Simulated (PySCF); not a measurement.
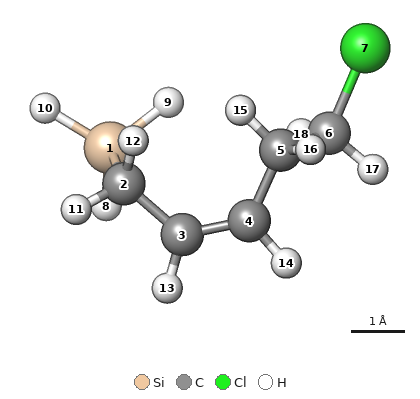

**Figure 1.** The structure (ball-and-stick view, seen at a tilt; atoms are numbered from 1 in the order of the input). Bond lengths as drawn: C–C 1.33 to 1.52 Å, C–Cl 1.79 Å, C–H 1.08 to 1.09 Å, C–Si 1.91 Å and H–Si 1.46 Å.

## Spin–spin coupling calculation of C5H11ClSi

System: C5H11ClSi.
Method: LDA/6-31++G** indirect spin-spin coupling, non-relativistic, gas phase (PySCF 2.14.0).

The geometry comes from this level: GFN2-xTB. Figures and captions count atoms from 1; the log counts them from 0 in places.

## Input
```
{"job": {"kind": "j", "xc": "LDA", "basis": "6-31++G**"}, "charge": 0, "multiplicity": 1}
Si     2.176930     0.066935     1.014978
C      1.531762     0.733600    -0.658342
C      0.670412    -0.266822    -1.345415
C     -0.636828    -0.434892    -1.196005
C     -1.534732     0.351932    -0.288515
C     -2.114100    -0.568332     0.778616
Cl    -3.144793     0.347685     1.912792
H      2.757998    -1.260744     0.811153
H      1.066952    -0.023758     1.964353
H      3.192830     0.993213     1.517518
H      2.382904     0.971978    -1.296561
H      0.989193     1.663001    -0.487708
H      1.196811    -0.930993    -2.019101
H     -1.135953    -1.212965    -1.758990
H     -0.988393     1.160924     0.195177
H     -2.355689     0.787692    -0.865439
H     -2.741316    -1.343928     0.338867
H     -1.322746    -1.028207     1.370964
```

The first line tells a small driver script what to run in PySCF; the rest is the geometry in Å.

Machine: 1 CPU thread, shared host.

Launch command:
```bash
OMP_NUM_THREADS=1 python <driver script> task.json out
```

## Output
```
coarse grid: 15504 points
cycle   1  E = -942.2476395376  dE =  3.842e-01  |g| = 5.722e-01  |ddm| = 5.957e+00
cycle   2  E = -942.1008165237  dE =  1.468e-01  |g| = 9.125e-01  |ddm| = 1.055e+01
cycle   3  E = -942.3408414866  dE = -2.400e-01  |g| = 1.024e-01  |ddm| = 8.713e+00
cycle   4  E = -942.3439483699  dE = -3.107e-03  |g| = 3.561e-02  |ddm| = 1.034e+00
cycle   5  E = -942.3442130712  dE = -2.647e-04  |g| = 2.040e-02  |ddm| = 1.808e-01
cycle   6  E = -942.3443135325  dE = -1.005e-04  |g| = 7.483e-03  |ddm| = 8.976e-02
cycle   7  E = -942.3443284358  dE = -1.490e-05  |g| = 1.821e-03  |ddm| = 3.343e-02
cycle   8  E = -942.3443292613  dE = -8.255e-07  |g| = 4.395e-04  |ddm| = 6.722e-03
final grid: 138808 points
cycle   9  E = -942.2746516215  dE = -4.163e-05  |g| = 5.144e-03  |ddm| = 2.503e-01
cycle  10  E = -942.2746383240  dE =  1.330e-05  |g| = 8.586e-03  |ddm| = 4.884e-02
cycle  11  E = -942.2746583961  dE = -2.007e-05  |g| = 8.375e-04  |ddm| = 3.965e-02
cycle  12  E = -942.2746585917  dE = -1.956e-07  |g| = 3.093e-04  |ddm| = 7.335e-03
cycle  13  E = -942.2746586132  dE = -2.149e-08  |g| = 1.369e-04  |ddm| = 2.151e-03
cycle  14  E = -942.2746586183  dE = -5.044e-09  |g| = 3.090e-05  |ddm| = 4.890e-04
cycle  15  E = -942.2746586185  dE = -2.444e-10  |g| = 7.731e-06  |ddm| = 1.183e-04
```

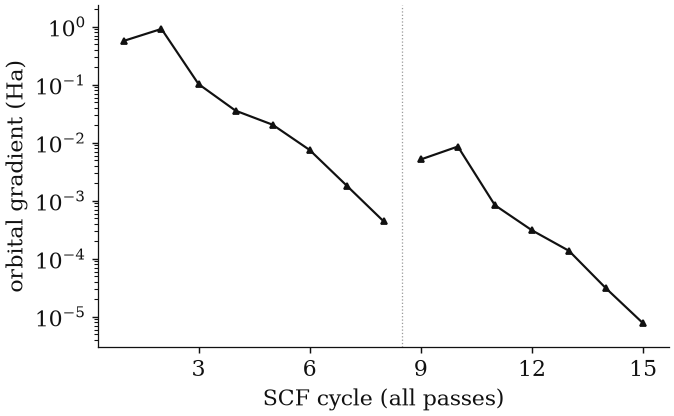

**Figure 2.** Convergence of the self-consistent field: orbital gradient against the SCF cycle. The dotted line marks the change from a coarse to the final integration grid. The first 8 cycles use a coarse grid, the final grid takes over at cycle 9, and the field converges after 15 cycles in all.

```
converged SCF energy = -942.2746586185

Indirect spin-spin couplings (Hz)
  i      j    bonds     total        FC       PSO       DSO        SD
  0 Si   1 C    1    -35.682   -35.487     1.085    -0.086    -1.195
  0 Si   2 C    2      2.658     2.326     0.101    -0.015     0.246
  0 Si   3 C    3     -4.393    -4.055    -0.053     0.009    -0.294
  0 Si   4 C    4      0.929     0.926     0.004    -0.008     0.007
  0 Si   5 C    5     -1.375    -1.334    -0.042    -0.013     0.014
  0 Si   7 H    1   -154.430  -154.448     0.758    -0.192    -0.549
  0 Si   8 H    1   -153.155  -153.110     0.696    -0.219    -0.522
  0 Si   9 H    1   -146.647  -146.639     0.716    -0.177    -0.547
  0 Si  10 H    2      3.753     3.610     0.171     0.113    -0.141
  0 Si  11 H    2      3.678     3.541     0.191     0.090    -0.144
  0 Si  12 H    3     -0.542    -0.645    -0.047     0.102     0.048
  0 Si  13 H    4      2.026     1.996    -0.149     0.174     0.005
  0 Si  15 H    5     -1.873    -1.929    -0.121     0.160     0.016
  1 C    2 C    1     49.546    50.581    -1.272     0.236         -
  1 C    3 C    2      0.820     1.239    -0.401    -0.018         -
  1 C    4 C    3      3.065     3.172    -0.143     0.036         -
  1 C    5 C    4     -0.553    -0.574     0.022    -0.002         -
  1 C    7 H    2      1.691     1.852     0.007    -0.168         -
  1 C    8 H    2      1.817     1.976    -0.017    -0.142         -
  1 C    9 H    2      2.702     2.882    -0.025    -0.155         -
  1 C   10 H    1    127.053   124.898     1.262     0.893         -
  1 C   11 H    1    123.303   121.133     1.214     0.956         -
  1 C   12 H    2      5.060     5.212     0.032    -0.184         -
  1 C   13 H    3      6.183     6.439     0.174    -0.429         -
  1 C   14 H    4      0.409     0.192    -0.211     0.429         -
  1 C   15 H    4     -0.611    -0.558     0.101    -0.155         -
  1 C   16 H    5      0.169     0.208     0.142    -0.181         -
  2 C    3 C    1     87.557    95.173    -7.825     0.209         -
  2 C    4 C    2      1.234     1.544    -0.300    -0.009         -
  2 C    5 C    3      4.670     4.548     0.140    -0.018         -
  2 C    7 H    3      1.381     1.289    -0.018     0.111         -
  2 C    8 H    3      0.128     0.138    -0.010    -0.000         -
  2 C    9 H    3      4.552     4.810     0.091    -0.349         -
  2 C   10 H    2     -3.895    -3.672    -0.166    -0.057         -
  2 C   11 H    2     -3.271    -3.145    -0.068    -0.057         -
  2 C   12 H    1    144.721   143.544     0.245     0.932         -
  2 C   13 H    2      2.053     3.623    -1.194    -0.376         -
  2 C   14 H    3      3.859     4.122    -0.387     0.124         -
  2 C   15 H    3      4.373     4.533     0.152    -0.312         -
  2 C   16 H    4     -0.240    -0.228     0.170    -0.182         -
  3 C    4 C    1     49.387    50.255    -1.117     0.248         -
  3 C    5 C    2      1.552     1.541    -0.052     0.063         -
  3 C    7 H    4     -0.193    -0.191     0.071    -0.073         -
  3 C    8 H    4     -0.179    -0.224    -0.045     0.090         -
  3 C    9 H    4      0.510     0.690     0.112    -0.293         -
  3 C   10 H    3      5.911     6.153     0.166    -0.408         -
  3 C   11 H    3      4.119     4.392    -0.318     0.045         -
  3 C   12 H    2      1.512     3.048    -1.172    -0.365         -
  3 C   13 H    1    145.253   143.940     0.358     0.956         -
  3 C   14 H    2     -2.041    -1.903    -0.118    -0.020         -
  3 C   15 H    2     -4.180    -4.157     0.005    -0.028         -
  3 C   16 H    3      1.113     1.037    -0.064     0.140         -
  3 C   17 H    3      1.033     0.864    -0.022     0.190         -
  4 C    5 C    1     42.053    42.443    -0.643     0.253         -
  4 C    8 H    5      0.298     0.167    -0.106     0.236         -
  4 C    9 H    5     -0.326    -0.212     0.046    -0.159         -
  4 C   12 H    3      5.868     6.086     0.195    -0.413         -
  4 C   13 H    2      3.774     3.884     0.032    -0.142         -
  4 C   14 H    1    128.587   126.810     0.691     1.086         -
  4 C   15 H    1    131.364   129.623     0.742     0.999         -
  4 C   16 H    2     -0.144    -0.174     0.083    -0.053         -
  4 C   17 H    2     -0.260    -0.317     0.074    -0.017         -
  5 C    8 H    6      1.004     0.854    -0.160     0.309         -
  5 C   10 H    5      1.005     1.042     0.180    -0.217         -
  5 C   11 H    5      0.992     0.949     0.034     0.008         -
  5 C   12 H    4     -1.371    -1.390     0.214    -0.195         -
  5 C   13 H    3      1.842     1.648     0.094     0.101         -
  5 C   14 H    2     -3.164    -3.218     0.009     0.045         -
  5 C   15 H    2     -4.779    -4.808     0.031    -0.001         -
  5 C   16 H    1    140.699   139.655     0.053     0.991         -
  5 C   17 H    1    143.094   142.051     0.024     1.020         -
  7 H    8 H    2      1.510     3.055     0.422    -1.967         -
  7 H    9 H    2      1.447     3.093     0.524    -2.170         -
  7 H   10 H    3      0.016     0.340     0.261    -0.585         -
  7 H   11 H    3      5.944     7.278     0.940    -2.273         -
  7 H   14 H    6     -0.485    -0.021     0.144    -0.608         -
  7 H   15 H    6     -0.438    -0.057     0.594    -0.975         -
  8 H    9 H    2      2.107     3.705     0.464    -2.062         -
  8 H   10 H    3      5.659     6.985     0.931    -2.257         -
  8 H   11 H    3      2.316     2.364    -0.020    -0.028         -
  8 H   12 H    4     -0.671    -0.148     0.578    -1.100         -
  8 H   14 H    6      0.831    -0.032    -0.972     1.835         -
  8 H   17 H    7      1.051    -0.207    -1.406     2.665         -
  9 H   10 H    3      1.441     1.502     0.039    -0.099         -
  9 H   11 H    3     -0.315    -0.067     0.149    -0.398         -
  9 H   12 H    4     -0.873    -0.137     0.537    -1.273         -
  9 H   13 H    5     -0.785    -0.153     0.613    -1.244         -
  9 H   14 H    6     -0.241     0.040    -0.128    -0.153         -
  9 H   16 H    7     -0.427     0.021     0.437    -0.885         -
  9 H   17 H    7     -0.432     0.001    -0.008    -0.424         -
 10 H   11 H    2     -8.907    -8.926     1.904    -1.885         -
 10 H   12 H    3      5.988     5.706     0.023     0.259         -
 10 H   13 H    4     -0.904    -0.433     1.062    -1.533         -
 10 H   16 H    6     -0.278     0.009     0.724    -1.011         -
 10 H   17 H    6     -0.244    -0.014     0.541    -0.771         -
 11 H   12 H    3      5.440     6.216     1.710    -2.487         -
 11 H   13 H    4     -1.534    -0.980     1.028    -1.582         -
 11 H   14 H    5      0.683    -0.570    -2.313     3.566         -
 11 H   15 H    5      1.142     1.009     0.039     0.094         -
 12 H   13 H    3      7.994     8.235    -0.106    -0.135         -
 12 H   14 H    4     -0.933    -0.379     1.035    -1.589         -
 12 H   15 H    4     -1.626    -1.197     1.049    -1.478         -
 13 H   14 H    3      7.503     8.299     1.804    -2.601         -
 13 H   15 H    3      2.683     2.602     0.333    -0.252         -
 13 H   16 H    4      0.327    -0.266    -0.745     1.338         -
 14 H   15 H    2     -7.765    -7.749     1.639    -1.655         -
 14 H   16 H    3      8.287     9.012     1.792    -2.517         -
 14 H   17 H    3      3.276     2.984     0.215     0.077         -
 15 H   16 H    3      3.729     3.480     0.283    -0.034         -
 15 H   17 H    3      8.598     9.327     1.844    -2.573         -
 16 H   17 H    2     -6.948    -6.895     1.806    -1.859         -
```

## Summary

```csv
quantity,value
outcome,converged
total energy,−942.274659 hartree
HOMO,−6.13 eV
LUMO,−1.29 eV
dipole moment,2.37 D
wall time,29 s
peak memory,0.76 GiB
```

## Notes

Settings chosen away from the usual ones: LDA/6-31++G**.

Hardware used: one thread of Arm Neoverse V2. The machine was shared with other jobs.
